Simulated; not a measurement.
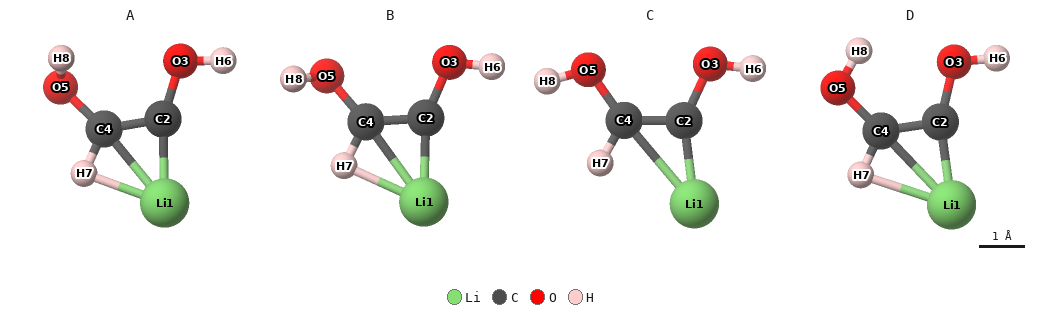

4 geometries from one relaxation of C2H3LiO2, in shuffled order. A ball-and-stick model, seen face on.

The run was meant to prepare an end point of a later path (hydrogen shift) calculation, from a guessed geometry; whether the relaxed structure still is that end point isn't judged here.

All numbers below come from an electronic-structure code, RKS BHLYP/6-31G*. (no spin polarisation; force threshold 0.02 eV/Å; at most 50 steps)

Q: Put them in the order of the run, from the start to the converged end.

A: C, B, A, D. They are steps 0, 19, 24, 36, at +0.382 eV, +0.312 eV, +0.208 eV relative to the last. Over 30 accepted moves (36 points after the start) the energy falls by 0.382 eV. The largest force component goes from 1.1 to 0.013 eV/Å. The line search rejected the trial steps at points 7, 11, 14, 17, 25, 29 of the run, counted from 0. The forces were under the threshold at step 8 (counted from 0), but the run went on from there. The largest move after the best rigid fit is that of H8, 1.35 Å. Largest moves by element: H 1.35 Å, O 0.47 Å, C 0.25 Å, Li 0.07 Å. Among the contacts that change: Li1–H7 2.301 → 2.143 Å, Li1–C4 2.447 → 2.293 Å, C4–O5 1.391 → 1.367 Å, C2–O3 1.405 → 1.386 Å. Among the angles between lasting bonds that change: Li1–C2–O3 148.1° → 159.3°, Li1–C2–C4 97.4° → 89.1°, Li1–C4–C2 49.7° → 55.0°. The run took 2.4 min on 1 thread of Intel(R) Xeon(R) Processor @ 2.70GHz (shared host), peak memory 0.16 GiB.
